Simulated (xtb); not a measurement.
# YF3 (SMILES [F][Y]([F])[F]): GFN2-xTB

What is the vertical ionisation energy of YF3 at GFN2-xTB? 

The calculation is run with xtb 6.7.1.

7 further runs of the same task are left out: 4 for a known fault of the program, 3 set aside as unsound or not needed.

**1. The system as given**

YF3 has 4 atoms, charge 0, and is taken as a singlet. SMILES: `[F][Y]([F])[F]`. The shape is that of a PBE0-D4/def2-TZVP optimisation.

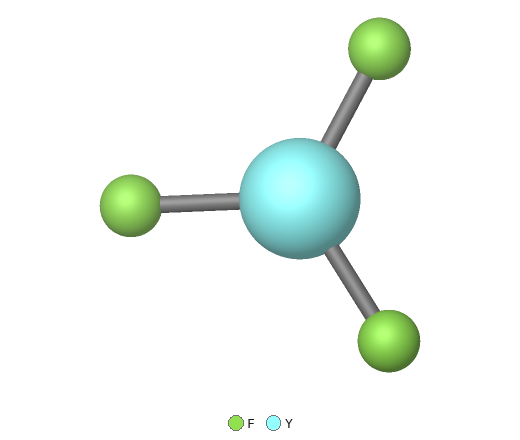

The structure, seen from a chosen angle (fluorine green, yttrium teal).

**2. Energy and forces at GFN2-xTB**

The input, xcontrol:

```
$chrg 0
$spin 0
$end
```

The input, geom.xyz:

```xyz
4
F3Y
F     -0.073200     0.429800     1.939600
Y      0.013600    -0.015200    -0.004900
F      0.817600    -1.743400    -0.599000
F     -0.702500     1.268500    -1.356000
```

The run is started by

```
$ xtb geom.xyz --grad --input xcontrol --parallel 1 | tee geom.out
```

The program printed:

```text
* xtb version 6.7.1
[...]
          :  # basis functions                  22          :
[...]
          :  # electrons                        24          :
[...]
          :  Hamiltonian                  GFN2-xTB          :
[...]
          :  net charge                          0          :
          :  unpaired electrons                  0          :
[...]
   *** convergence criteria satisfied after 29 iterations ***
[...]
         ::                     SUMMARY                     ::
         :::::::::::::::::::::::::::::::::::::::::::::::::::::
         :: total energy             -15.584643436947 Eh    ::
         :: gradient norm              0.026907305173 Eh/a0 ::
         :: HOMO-LUMO gap              1.842934230509 eV    ::
         ::.................................................::
         :: SCC energy               -15.591305755224 Eh    ::
         :: -> isotropic ES            0.084232016877 Eh    ::
         :: -> anisotropic ES          0.005314525535 Eh    ::
         :: -> anisotropic XC         -0.004076940906 Eh    ::
         :: -> dispersion             -0.001631099492 Eh    ::
         :: repulsion energy           0.006662318276 Eh    ::
         :: add. restraining           0.000000000000 Eh    ::
         :: total charge               0.000000000000 e     ::
         :::::::::::::::::::::::::::::::::::::::::::::::::::::
[...]
        12        2.0000           -0.5319431             -14.4749 (HOMO)
        13                         -0.4642165             -12.6320 (LUMO)
[...]
     #   Z          covCN         q      C6AA      α(0)
     1   9          0.629    -0.274    12.061     4.098
     2  39          1.886     0.822   807.219    97.337
     3   9          0.629    -0.274    12.060     4.098
     4   9          0.629    -0.274    12.060     4.098
[...]
     #   Z sym  total        # sym  WBO       # sym  WBO       # sym  WBO
 ---------------------------------------------------------------------------
     1   9      1.162 --     2      0.946     4      0.108     3      0.108
     2  39      2.837 --     4      0.946     3      0.946     1      0.946
     3   9      1.162 --     2      0.946     1      0.108     4      0.108
     4   9      1.162 --     2      0.946     1      0.108     3      0.108
 ---------------------------------------------------------------------------
[...]
molecular dipole:
                 x           y           z       tot (Debye)
 q only:       -0.001      -0.000       0.000
   full:       -0.001      -0.000       0.001       0.003
molecular quadrupole (traceless):
[...]
          | TOTAL ENERGY              -15.584643436947 Eh   |
          | GRADIENT NORM               0.026907305173 Eh/α |
          | HOMO-LUMO GAP               1.842934230509 eV   |
           -------------------------------------------------
[...]
```

Standard error:

```text
normal termination of xtb
```

Wall time 0.031 s (1 thread of Arm Neoverse N1, shared host).

**3. The doublet cation**

The input, struc.xyz:

```xyz
4

F     -0.07320     0.42980     1.93960
Y      0.01360    -0.01520    -0.00490
F      0.81760    -1.74340    -0.59900
F     -0.70250     1.26850    -1.35600
```

The run is started by

```
$ xtb struc.xyz --chrg 1 -u 1 --grad > xtb.out 2> xtb.err
```

The program printed, shortened:

```text
* xtb version 6.7.1
[...]
          :  # basis functions                  22          :
[...]
          :  # electrons                        23          :
[...]
          :  Hamiltonian                  GFN2-xTB          :
[...]
          :  net charge                          1          :
          :  unpaired electrons                  1          :
[...]
   *** convergence criteria satisfied after 102 iterations ***
[...]
         ::                     SUMMARY                     ::
         :::::::::::::::::::::::::::::::::::::::::::::::::::::
         :: total energy             -14.916980303737 Eh    ::
         :: gradient norm              0.003667627412 Eh/a0 ::
         :: HOMO-LUMO gap              2.212710844036 eV    ::
         ::.................................................::
         :: SCC energy               -14.923642622013 Eh    ::
         :: -> isotropic ES            0.199292227107 Eh    ::
         :: -> anisotropic ES          0.004983300516 Eh    ::
         :: -> anisotropic XC         -0.004127299249 Eh    ::
         :: -> dispersion             -0.001375568860 Eh    ::
         :: repulsion energy           0.006662318276 Eh    ::
         :: add. restraining           0.000000000000 Eh    ::
         :: total charge               1.000000000000 e     ::
         :::::::::::::::::::::::::::::::::::::::::::::::::::::
[...]
        12        1.6717           -0.8087183             -22.0063 (HOMO)
        13                         -0.7274027             -19.7936 (LUMO)
[...]
molecular dipole:
                 x           y           z       tot (Debye)
 q only:        0.026      -0.029      -0.009
   full:        0.025      -0.029      -0.009       0.100
molecular quadrupole (traceless):
[...]
          | TOTAL ENERGY              -14.916980303737 Eh   |
          | GRADIENT NORM               0.003667627412 Eh/α |
          | HOMO-LUMO GAP               2.212710844036 eV   |
           -------------------------------------------------
[...]
```

Standard error:

```text
normal termination of xtb
```

It took 0.052 s on 1 thread of Arm Neoverse N1, shared host.

**4. Results**

Level: GFN2-xTB.

```
                                          quantity         value
                         singlet YF3: total energy  -15.58464 Eh
                        singlet YF3: dipole moment        0.00 D
                          singlet YF3: HOMO energy     -14.47 eV
                          singlet YF3: LUMO energy     -12.63 eV
                        singlet YF3: HOMO–LUMO gap       1.84 eV
                    singlet YF3: dispersion energy  -4.28 kJ/mol
             singlet YF3: largest force on an atom    0.799 eV/Å
       singlet YF3: mean polarisability (D4 model)   109.6 bohr³
                      doublet cation: total energy  -14.91698 Eh
       doublet cation: HOMO energy (partly filled)     -22.01 eV
                       doublet cation: LUMO energy     -19.79 eV
                 doublet cation: dispersion energy  -3.61 kJ/mol
          doublet cation: largest force on an atom    0.109 eV/Å
    doublet cation: mean polarisability (D4 model)   107.1 bohr³
vertical ionisation energy (to the doublet cation)     18.168 eV
```

Removing an electron at fixed nuclei costs 18.17 eV (1753 kJ/mol). The largest force (singlet YF3) is 0.80 eV/Å: the shape isn't a stationary point for this species at this level. No empirical shift is applied, and without it xTB methods put this difference several eV too high.
